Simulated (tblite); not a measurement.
# Geometry relaxation of C10H14Cl2SSi (part 2 of 3)

C10H14Cl2SSi, SMILES CCCCS[Si](Cl)(Cl)c1ccccc1; GFN2-xTB geometry optimisation, gas phase (tblite 0.8.0). 

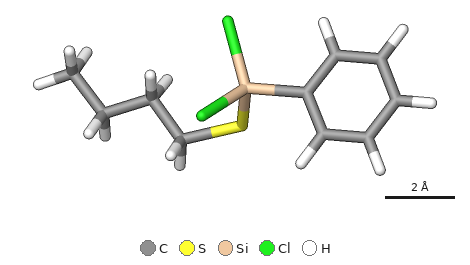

Fig. 1: The geometry at step 164 of the log (stick view, seen at a tilt).

Trajectory as extended XYZ, continued
```
28
Properties=species:S:1:pos:R:3:forces:R:3 step=95 energy=-1162.48506
C     4.9489    1.1176    0.0698   -0.0090  -0.0030  -0.0040
C     4.1798   -0.1845    0.2571    0.0070  -0.0150  -0.0010
C     2.7175    0.0841    0.6071    0.0050   0.0020   0.0030
C     1.9180   -1.2027    0.7177    0.0050   0.0060   0.0050
S     0.2076   -0.8915    1.3056   -0.0040   0.0170  -0.0210
Si   -0.8134   -0.2919   -0.4965   -0.0290  -0.0240   0.0140
Cl   -0.5789   -1.7349   -1.9120    0.0140  -0.0010   0.0020
Cl   -0.0849    1.4318   -1.2933   -0.0030   0.0050   0.0060
C    -2.6242   -0.0730   -0.0361   -0.0040  -0.0070   0.0020
C    -3.4571   -1.1799    0.1142   -0.0040   0.0080  -0.0080
C    -4.7810   -1.0229    0.4807    0.0110  -0.0050   0.0100
C    -5.2943    0.2439    0.7052    0.0000  -0.0110  -0.0100
C    -4.4794    1.3530    0.5546    0.0060  -0.0100   0.0160
C    -3.1550    1.1942    0.1910    0.0010  -0.0080  -0.0120
H     4.9475    1.6979    0.9899    0.0080  -0.0130  -0.0040
H     5.9795    0.9171   -0.2131   -0.0010  -0.0010   0.0220
H     4.4897    1.7185   -0.7116    0.0020   0.0070  -0.0160
H     4.6416   -0.7715    1.0536    0.0070  -0.0120   0.0010
H     4.2305   -0.7738   -0.6611   -0.0080   0.0060  -0.0160
H     2.2771    0.7238   -0.1598    0.0070  -0.0050   0.0120
H     2.6644    0.6177    1.5587   -0.0120  -0.0040  -0.0090
H     2.3478   -1.8679    1.4660    0.0090   0.0100   0.0010
H     1.8553   -1.7314   -0.2330    0.0190   0.0140   0.0080
H    -3.0636   -2.1712   -0.0592   -0.0050   0.0240   0.0090
H    -5.4122   -1.8921    0.5958   -0.0010   0.0120  -0.0030
H    -6.3269    0.3663    0.9975   -0.0010  -0.0030  -0.0110
H    -4.8749    2.3433    0.7256    0.0010   0.0000   0.0010
H    -2.5221    2.0620    0.0800   -0.0210   0.0130   0.0030
28
Properties=species:S:1:pos:R:3:forces:R:3 step=109 energy=-1162.48992
C     4.9957    1.0097    0.0264   -0.0030   0.0090  -0.0050
C     4.1881   -0.2599    0.2653    0.0050   0.0040  -0.0140
C     2.7164    0.0718    0.5031    0.0030  -0.0040  -0.0030
C     1.8893   -1.1744    0.7623   -0.0160   0.0050   0.0170
S     0.2013   -0.7642    1.3502    0.0030   0.0060   0.0050
Si   -0.7965   -0.0984   -0.4396    0.0110   0.0100  -0.0040
Cl   -0.4549   -1.4502   -1.9244   -0.0100   0.0330   0.0210
Cl   -0.1387    1.7070   -1.1120   -0.0050  -0.0270   0.0170
C    -2.6216    0.0118    0.0022   -0.0150   0.0150  -0.0220
C    -3.3846   -1.1476    0.1211   -0.0130   0.0060   0.0070
C    -4.7241   -1.0816    0.4554   -0.0120  -0.0050  -0.0110
C    -5.3266    0.1464    0.6737    0.0020  -0.0070   0.0110
C    -4.5782    1.3066    0.5688   -0.0100  -0.0110  -0.0060
C    -3.2370    1.2384    0.2379   -0.0190   0.0100   0.0020
H     4.9199    1.6715    0.8866    0.0230  -0.0030  -0.0090
H     6.0446    0.7756   -0.1394   -0.0120  -0.0040   0.0030
H     4.6181    1.5401   -0.8453    0.0160  -0.0030   0.0020
H     4.5890   -0.7919    1.1311   -0.0150   0.0080  -0.0010
H     4.2757   -0.9197   -0.6006    0.0020  -0.0080  -0.0040
H     2.3228    0.5987   -0.3686    0.0050   0.0030   0.0170
H     2.6296    0.7390    1.3640    0.0060  -0.0130  -0.0040
H     2.3170   -1.7636    1.5730    0.0090  -0.0040  -0.0130
H     1.7935   -1.7996   -0.1249    0.0210   0.0110   0.0150
H    -2.9214   -2.1079   -0.0502   -0.0090  -0.0050   0.0000
H    -5.2996   -1.9909    0.5442   -0.0130  -0.0040  -0.0040
H    -6.3757    0.1990    0.9272    0.0210  -0.0060   0.0030
H    -5.0421    2.2665    0.7442    0.0180  -0.0090  -0.0040
H    -2.6630    2.1498    0.1626    0.0080  -0.0090  -0.0160
28
Properties=species:S:1:pos:R:3:forces:R:3 step=123 energy=-1162.49322
C     5.0330    0.9571   -0.0012   -0.0080  -0.0020   0.0020
C     4.1942   -0.2873    0.2641   -0.0050   0.0060  -0.0010
C     2.7223    0.0711    0.4628    0.0030   0.0180   0.0010
C     1.8829   -1.1510    0.7901   -0.0050   0.0130   0.0040
S     0.2043   -0.7078    1.3827   -0.0070  -0.0020   0.0030
Si   -0.7971   -0.0131   -0.3956    0.0000   0.0060   0.0030
Cl   -0.4101   -1.2953   -1.9267    0.0020  -0.0100   0.0020
Cl   -0.1564    1.8248   -0.9843   -0.0050   0.0110   0.0060
C    -2.6353    0.0414    0.0089    0.0030  -0.0020  -0.0010
C    -3.3691   -1.1384    0.1159   -0.0020  -0.0020   0.0010
C    -4.7140   -1.1096    0.4337    0.0000  -0.0050   0.0040
C    -5.3477    0.1000    0.6638   -0.0010   0.0030   0.0030
C    -4.6300    1.2798    0.5682    0.0060   0.0030  -0.0060
C    -3.2876    1.2498    0.2381    0.0060   0.0020   0.0070
H     4.9495    1.6535    0.8304    0.0100  -0.0010  -0.0050
H     6.0804    0.6927   -0.1249   -0.0030   0.0000  -0.0070
H     4.6956    1.4617   -0.9038   -0.0010  -0.0090   0.0020
H     4.5652   -0.7908    1.1595    0.0060  -0.0060  -0.0010
H     4.2923   -0.9808   -0.5737   -0.0110  -0.0090   0.0000
H     2.3402    0.5489   -0.4415    0.0060   0.0040   0.0010
H     2.6354    0.7890    1.2813    0.0000   0.0010   0.0120
H     2.3148   -1.7052    1.6229    0.0070  -0.0100  -0.0080
H     1.7747   -1.8155   -0.0658   -0.0010  -0.0020  -0.0010
H    -2.8791   -2.0863   -0.0503   -0.0030  -0.0030  -0.0100
H    -5.2700   -2.0324    0.5068    0.0060  -0.0110   0.0010
H    -6.3967    0.1233    0.9193   -0.0010  -0.0050  -0.0020
H    -5.1156    2.2263    0.7536   -0.0080   0.0060  -0.0130
H    -2.7390    2.1762    0.1600    0.0070   0.0050   0.0040
28
Properties=species:S:1:pos:R:3:forces:R:3 step=136 energy=-1162.49498
C     5.0494    0.9181   -0.0289    0.0040   0.0050  -0.0110
C     4.1904   -0.3046    0.2694    0.0030   0.0000  -0.0020
C     2.7246    0.0813    0.4626    0.0010  -0.0090   0.0090
C     1.8736   -1.1291    0.8042    0.0040  -0.0040  -0.0040
S     0.2035   -0.6732    1.4073   -0.0130   0.0070   0.0070
Si   -0.7932    0.0387   -0.3665   -0.0110  -0.0050  -0.0080
Cl   -0.3785   -1.2182   -1.9116    0.0100   0.0050  -0.0030
Cl   -0.1765    1.8991   -0.9052    0.0100   0.0040  -0.0080
C    -2.6372    0.0594    0.0123   -0.0070   0.0000   0.0130
C    -3.3536   -1.1324    0.1044    0.0010  -0.0040   0.0140
C    -4.6977   -1.1282    0.4274   -0.0040   0.0060  -0.0100
C    -5.3521    0.0705    0.6589    0.0000   0.0020  -0.0150
C    -4.6564    1.2632    0.5587    0.0020   0.0010  -0.0050
C    -3.3104    1.2561    0.2422    0.0020   0.0030  -0.0030
H     4.9655    1.6468    0.7746    0.0100  -0.0130   0.0010
H     6.0947    0.6357   -0.1300   -0.0100   0.0000  -0.0040
H     4.7306    1.3933   -0.9538   -0.0050  -0.0020  -0.0020
H     4.5565   -0.7937    1.1755   -0.0070   0.0080  -0.0140
H     4.2723   -1.0202   -0.5522    0.0000   0.0050   0.0150
H     2.3496    0.5511   -0.4489    0.0010   0.0060   0.0010
H     2.6458    0.8105    1.2715    0.0070   0.0040   0.0130
H     2.3085   -1.6838    1.6354   -0.0010  -0.0040  -0.0110
H     1.7541   -1.7961   -0.0486   -0.0020  -0.0030   0.0100
H    -2.8498   -2.0702   -0.0774   -0.0010  -0.0060   0.0120
H    -5.2372   -2.0612    0.4990    0.0080   0.0030  -0.0010
H    -6.4015    0.0767    0.9145    0.0030  -0.0110  -0.0060
H    -5.1631    2.2021    0.7276    0.0040  -0.0040   0.0130
H    -2.7745    2.1906    0.1721   -0.0070   0.0070   0.0020
28
Properties=species:S:1:pos:R:3:forces:R:3 step=150 energy=-1162.49783
C     5.0678    0.8617   -0.0894   -0.0130  -0.0030   0.0050
C     4.1838   -0.3233    0.2787   -0.0090   0.0070   0.0060
C     2.7323    0.1001    0.4998   -0.0110   0.0060  -0.0020
C     1.8575   -1.0973    0.8274   -0.0210  -0.0010   0.0140
S     0.1941   -0.6204    1.4359    0.0130   0.0060  -0.0070
Si   -0.7900    0.1050   -0.3406    0.0020   0.0160   0.0080
Cl   -0.3092   -1.1040   -1.9043   -0.0160  -0.0070  -0.0040
Cl   -0.1940    1.9864   -0.8327   -0.0050  -0.0070   0.0020
C    -2.6395    0.0811    0.0158    0.0030   0.0060   0.0250
C    -3.3294   -1.1267    0.1058   -0.0010   0.0010  -0.0010
C    -4.6779   -1.1518    0.4097    0.0060  -0.0040  -0.0030
C    -5.3634    0.0313    0.6301    0.0090  -0.0080   0.0000
C    -4.6908    1.2384    0.5457   -0.0090   0.0030  -0.0130
C    -3.3415    1.2621    0.2428   -0.0120  -0.0010   0.0100
H     5.0176    1.6274    0.6809    0.0060   0.0030   0.0150
H     6.1026    0.5450   -0.1933    0.0040   0.0020  -0.0090
H     4.7471    1.3028   -1.0297   -0.0160   0.0050  -0.0170
H     4.5616   -0.7858    1.1927    0.0120  -0.0230   0.0020
H     4.2247   -1.0708   -0.5165    0.0040  -0.0070  -0.0030
H     2.3571    0.5984   -0.3967   -0.0020  -0.0080  -0.0030
H     2.6826    0.8152    1.3240    0.0080  -0.0040   0.0030
H     2.2822   -1.6739    1.6484    0.0080   0.0050   0.0120
H     1.7224   -1.7517   -0.0324    0.0090   0.0050  -0.0130
H    -2.8032   -2.0550   -0.0617    0.0050   0.0050   0.0000
H    -5.1950   -2.0973    0.4797    0.0000  -0.0030  -0.0100
H    -6.4169    0.0115    0.8700    0.0230   0.0030  -0.0070
H    -5.2192    2.1647    0.7173    0.0080   0.0020   0.0020
H    -2.8262    2.2091    0.1869   -0.0030  -0.0010  -0.0130
28
Properties=species:S:1:pos:R:3:forces:R:3 step=164 energy=-1162.50084
C     5.0905    0.7768   -0.1505   -0.0030   0.0020  -0.0010
C     4.1719   -0.3647    0.2654    0.0070  -0.0060  -0.0060
C     2.7442    0.1190    0.5121    0.0070  -0.0060  -0.0050
C     1.8398   -1.0453    0.8744    0.0100  -0.0020   0.0010
S     0.2069   -0.5114    1.5066   -0.0220   0.0020   0.0010
Si   -0.7819    0.2206   -0.2635   -0.0110  -0.0060   0.0080
Cl   -0.2801   -0.9493   -1.8517    0.0060  -0.0010   0.0070
Cl   -0.2347    2.1244   -0.7141    0.0090   0.0030   0.0000
C    -2.6334    0.1254    0.0647   -0.0010   0.0000   0.0030
C    -3.2758   -1.1100    0.1293    0.0010   0.0040  -0.0070
C    -4.6340   -1.1893    0.3727    0.0040  -0.0040  -0.0050
C    -5.3732   -0.0347    0.5677    0.0000  -0.0050  -0.0020
C    -4.7463    1.1984    0.5187   -0.0060   0.0060  -0.0150
C    -3.3893    1.2767    0.2659    0.0000   0.0020  -0.0080
H     5.1052    1.5527    0.6115   -0.0030  -0.0010   0.0050
H     6.1062    0.4149   -0.2918   -0.0080   0.0080  -0.0130
H     4.7475    1.2189   -1.0832    0.0110   0.0090   0.0000
H     4.5532   -0.8281    1.1779    0.0150   0.0000  -0.0040
H     4.1624   -1.1277   -0.5162    0.0050  -0.0030  -0.0030
H     2.3658    0.6132   -0.3854   -0.0050   0.0080  -0.0040
H     2.7403    0.8501    1.3235   -0.0040  -0.0170   0.0070
H     2.2649   -1.6249    1.6927    0.0060  -0.0010   0.0180
H     1.6721   -1.7026    0.0223   -0.0050  -0.0070   0.0060
H    -2.7055   -2.0160   -0.0148    0.0020   0.0080  -0.0070
H    -5.1190   -2.1535    0.4094    0.0060  -0.0090   0.0080
H    -6.4345   -0.0981    0.7561   -0.0070   0.0100   0.0100
H    -5.3149    2.1030    0.6733   -0.0150   0.0070   0.0020
H    -2.9109    2.2436    0.2216   -0.0010   0.0000   0.0050
28
Properties=species:S:1:pos:R:3:forces:R:3 step=177 energy=-1162.50335
C     5.0942    0.7552   -0.1844   -0.0040   0.0090   0.0050
C     4.1730   -0.3836    0.2355   -0.0090   0.0110   0.0000
C     2.7619    0.1183    0.5411   -0.0150  -0.0020  -0.0010
C     1.8425   -1.0312    0.9128   -0.0200  -0.0060   0.0310
S     0.2156   -0.4710    1.5490    0.0130   0.0070  -0.0170
Si   -0.7811    0.2562   -0.2200    0.0090  -0.0140  -0.0060
Cl   -0.2695   -0.9224   -1.8008    0.0050   0.0120   0.0060
Cl   -0.2408    2.1600   -0.6762    0.0080   0.0090   0.0020
C    -2.6365    0.1486    0.0830    0.0040  -0.0110  -0.0060
C    -3.2616   -1.0962    0.1329    0.0050  -0.0150   0.0170
C    -4.6217   -1.2000    0.3526   -0.0040   0.0040   0.0020
C    -5.3831   -0.0571    0.5282   -0.0080   0.0080   0.0020
C    -4.7762    1.1863    0.4850   -0.0030   0.0090   0.0130
C    -3.4146    1.2880    0.2659    0.0030  -0.0030  -0.0130
H     5.1642    1.4994    0.6061   -0.0060  -0.0050  -0.0050
H     6.0943    0.3810   -0.3918   -0.0190   0.0010  -0.0060
H     4.7150    1.2425   -1.0801    0.0080  -0.0060   0.0040
H     4.5811   -0.8719    1.1230   -0.0030  -0.0090   0.0020
H     4.1250   -1.1291   -0.5614    0.0000   0.0060  -0.0100
H     2.3637    0.6399   -0.3320    0.0010  -0.0020  -0.0090
H     2.7967    0.8308    1.3682    0.0090  -0.0030   0.0000
H     2.2595   -1.6069    1.7378    0.0170  -0.0160   0.0120
H     1.6608   -1.6968    0.0699    0.0060   0.0180  -0.0020
H    -2.6740   -1.9922    0.0019    0.0170  -0.0140  -0.0120
H    -5.0887   -2.1731    0.3881    0.0010  -0.0010  -0.0020
H    -6.4462   -0.1356    0.7002   -0.0100   0.0030   0.0000
H    -5.3652    2.0803    0.6252   -0.0040   0.0100  -0.0030
H    -2.9511    2.2626    0.2347    0.0020   0.0000  -0.0030
28
Properties=species:S:1:pos:R:3:forces:R:3 step=191 energy=-1162.50479
C     5.0837    0.7715   -0.1865   -0.0070  -0.0100   0.0130
C     4.1635   -0.3794    0.2017    0.0090   0.0030  -0.0100
C     2.7701    0.1226    0.5777    0.0060   0.0040  -0.0050
C     1.8509   -1.0295    0.9395   -0.0100  -0.0030  -0.0020
S     0.2232   -0.4689    1.5702   -0.0090  -0.0010   0.0090
Si   -0.7755    0.2286   -0.2096   -0.0080   0.0070  -0.0040
Cl   -0.2636   -0.9693   -1.7743    0.0080  -0.0040  -0.0030
Cl   -0.2260    2.1242   -0.6965   -0.0050   0.0000   0.0070
C    -2.6340    0.1327    0.0853   -0.0050   0.0000  -0.0020
C    -3.2710   -1.1062    0.1406    0.0050  -0.0020   0.0020
C    -4.6342   -1.1957    0.3509    0.0090   0.0050   0.0070
C    -5.3868   -0.0447    0.5136    0.0070   0.0050  -0.0060
C    -4.7678    1.1928    0.4653    0.0000   0.0060   0.0080
C    -3.4036    1.2808    0.2536   -0.0050  -0.0070  -0.0040
H     5.1861    1.4716    0.6391    0.0020   0.0070   0.0090
H     6.0717    0.3996   -0.4461    0.0030  -0.0050  -0.0050
H     4.6823    1.3087   -1.0422   -0.0060   0.0050  -0.0130
H     4.5939   -0.9218    1.0462   -0.0050   0.0030   0.0110
H     4.0821   -1.0786   -0.6333   -0.0090  -0.0010  -0.0110
H     2.3486    0.6780   -0.2634   -0.0040   0.0000   0.0030
H     2.8436    0.8058    1.4264   -0.0050  -0.0030   0.0040
H     2.2660   -1.6189    1.7560    0.0070   0.0080   0.0120
H     1.6701   -1.6814    0.0867   -0.0010  -0.0130  -0.0140
H    -2.6909   -2.0086    0.0158    0.0070  -0.0030   0.0010
H    -5.1101   -2.1645    0.3904    0.0040   0.0050  -0.0060
H    -6.4526   -0.1109    0.6764    0.0080  -0.0030   0.0030
H    -5.3520    2.0920    0.5952    0.0140   0.0100  -0.0070
H    -2.9307    2.2512    0.2158   -0.0100  -0.0150   0.0020
28
Properties=species:S:1:pos:R:3:forces:R:3 step=204 energy=-1162.50548
C     5.0803    0.7635   -0.1948   -0.0010   0.0020  -0.0050
C     4.1512   -0.3822    0.1856   -0.0040  -0.0040   0.0020
C     2.7656    0.1261    0.5814   -0.0060  -0.0060   0.0070
C     1.8484   -1.0243    0.9554    0.0030  -0.0040  -0.0020
S     0.2225   -0.4608    1.5870   -0.0030   0.0000   0.0020
Si   -0.7699    0.2393   -0.1956    0.0020  -0.0050   0.0010
Cl   -0.2363   -0.9499   -1.7606   -0.0020   0.0110   0.0010
Cl   -0.2362    2.1441   -0.6645    0.0030  -0.0090   0.0000
C    -2.6286    0.1320    0.0900   -0.0030  -0.0030  -0.0110
C    -3.2621   -1.1086    0.1453   -0.0010  -0.0030   0.0020
C    -4.6266   -1.1992    0.3468    0.0000   0.0010   0.0020
C    -5.3831   -0.0496    0.5026    0.0020  -0.0010  -0.0040
C    -4.7673    1.1893    0.4541   -0.0030  -0.0010  -0.0060
C    -3.4026    1.2781    0.2484    0.0010  -0.0010   0.0090
H     5.2047    1.4480    0.6413   -0.0020   0.0000   0.0000
H     6.0589    0.3817   -0.4756   -0.0010   0.0060   0.0010
H     4.6742    1.3209   -1.0361    0.0010  -0.0030   0.0050
H     4.5817   -0.9403    1.0201    0.0030   0.0040  -0.0020
H     4.0563   -1.0690   -0.6585   -0.0110   0.0000  -0.0020
H     2.3335    0.6863   -0.2510    0.0040  -0.0050   0.0010
H     2.8525    0.8047    1.4326    0.0040   0.0080  -0.0040
H     2.2692   -1.6032    1.7771   -0.0060  -0.0010  -0.0070
H     1.6658   -1.6844    0.1085    0.0050  -0.0030   0.0070
H    -2.6794   -2.0104    0.0277    0.0050   0.0030  -0.0020
H    -5.1025   -2.1682    0.3819    0.0100   0.0020   0.0050
H    -6.4493   -0.1204    0.6608    0.0060   0.0060  -0.0010
H    -5.3515    2.0897    0.5735    0.0000   0.0010   0.0050
H    -2.9317    2.2488    0.2109   -0.0040   0.0030  -0.0040
28
Properties=species:S:1:pos:R:3:forces:R:3 step=218 energy=-1162.50637
C     5.0573    0.7414   -0.2244   -0.0020   0.0000   0.0030
C     4.1294   -0.3982    0.1780    0.0020   0.0000  -0.0020
C     2.7520    0.1186    0.5907    0.0030   0.0020  -0.0020
C     1.8366   -1.0242    0.9894   -0.0090   0.0010  -0.0010
S     0.2113   -0.4493    1.6121    0.0060   0.0020  -0.0030
Si   -0.7533    0.2832   -0.1733   -0.0070   0.0010   0.0010
Cl   -0.1894   -0.8657   -1.7569   -0.0010   0.0000   0.0010
Cl   -0.2263    2.2002   -0.5944    0.0030   0.0020   0.0040
C    -2.6140    0.1544    0.0877    0.0020   0.0030   0.0030
C    -3.2273   -1.0961    0.1443    0.0050   0.0010   0.0000
C    -4.5907   -1.2088    0.3403    0.0030   0.0000  -0.0060
C    -5.3669   -0.0712    0.4858    0.0020   0.0020   0.0020
C    -4.7712    1.1775    0.4359    0.0010   0.0030   0.0060
C    -3.4068    1.2885    0.2393   -0.0010  -0.0010  -0.0070
H     5.2062    1.4239    0.6093   -0.0020   0.0000  -0.0020
H     6.0265    0.3541   -0.5292   -0.0020   0.0000   0.0050
H     4.6358    1.3031   -1.0549   -0.0070  -0.0040  -0.0010
H     4.5716   -0.9525    1.0088    0.0010   0.0000   0.0010
H     4.0155   -1.0901   -0.6597    0.0030   0.0020  -0.0020
H     2.3105    0.6682   -0.2437    0.0000   0.0040   0.0000
H     2.8523    0.8092    1.4305    0.0050   0.0010   0.0030
H     2.2577   -1.5895    1.8200    0.0010   0.0010  -0.0010
H     1.6520   -1.6988    0.1546    0.0020  -0.0090  -0.0030
H    -2.6280   -1.9875    0.0323    0.0010  -0.0040   0.0030
H    -5.0487   -2.1860    0.3798   -0.0040  -0.0020   0.0000
H    -6.4324   -0.1587    0.6384   -0.0020   0.0050   0.0020
H    -5.3697    2.0690    0.5524   -0.0060  -0.0020  -0.0040
H    -2.9528    2.2675    0.2013    0.0030  -0.0070   0.0000
```

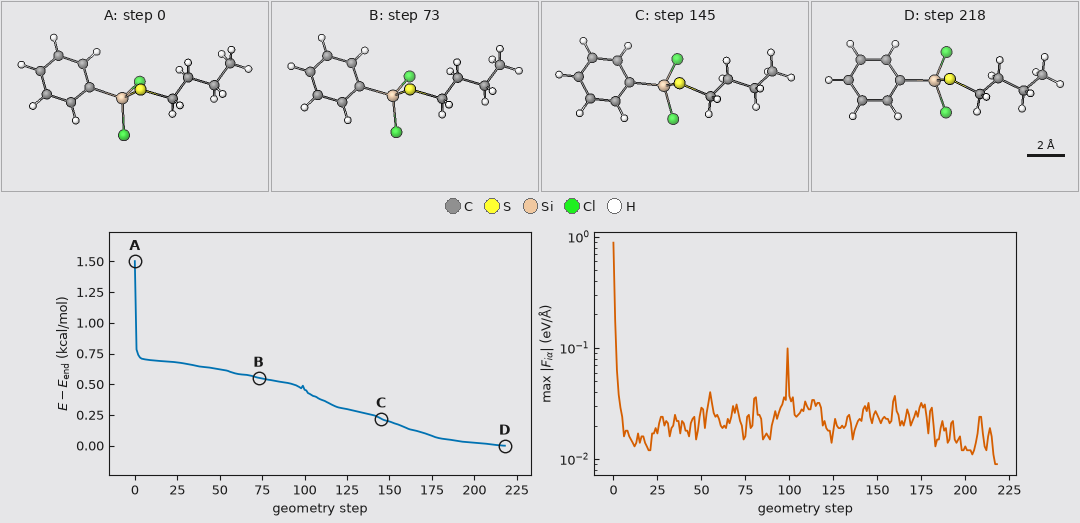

Fig. 2: Frames of the relaxation (ball-and-stick view, seen at a tilt) above the curves, on which the letters mark them (steps are counted from 0).

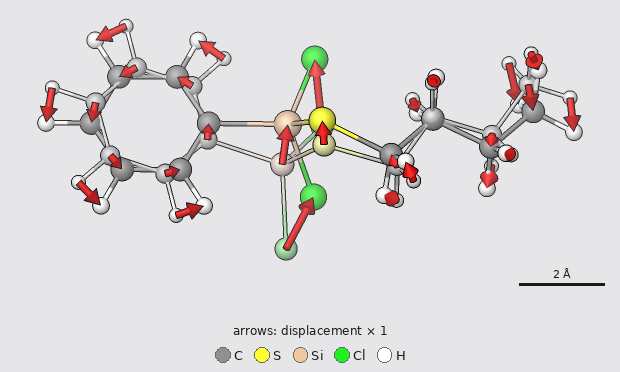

Fig. 3: Start (faint) and end (solid) with the displacements as red arrows, at true length (ball-and-stick view, seen at a tilt). The two geometries are laid on each other by the best rigid fit. Cl8 moves most after the best rigid fit: 1.64 Å. Largest moves by element: Cl 1.64 Å, H 1.04 Å, Si 0.97 Å, C 0.65 Å, S 0.58 Å. Distances before and after: C1–H16 1.071 → 1.087 Å, C2–H19 1.077 → 1.092 Å, C2–H18 1.106 → 1.092 Å, Si6–C9 1.872 → 1.883 Å. After 218 geometry steps the energy has fallen by 1.50 kcal/mol. Largest force component: 0.89 eV/Å at the start, 0.009 eV/Å at the end. (Atoms are counted from 1 in the order of the input.)

Timing: the GFN2-xTB geometry optimisation behind this (28 atoms in its input) needed 5.4 s of wall time on 2 threads of Intel Xeon Platinum 8488C, with a peak memory of 0.19 GiB. The host was shared with other jobs, which can slow a run.
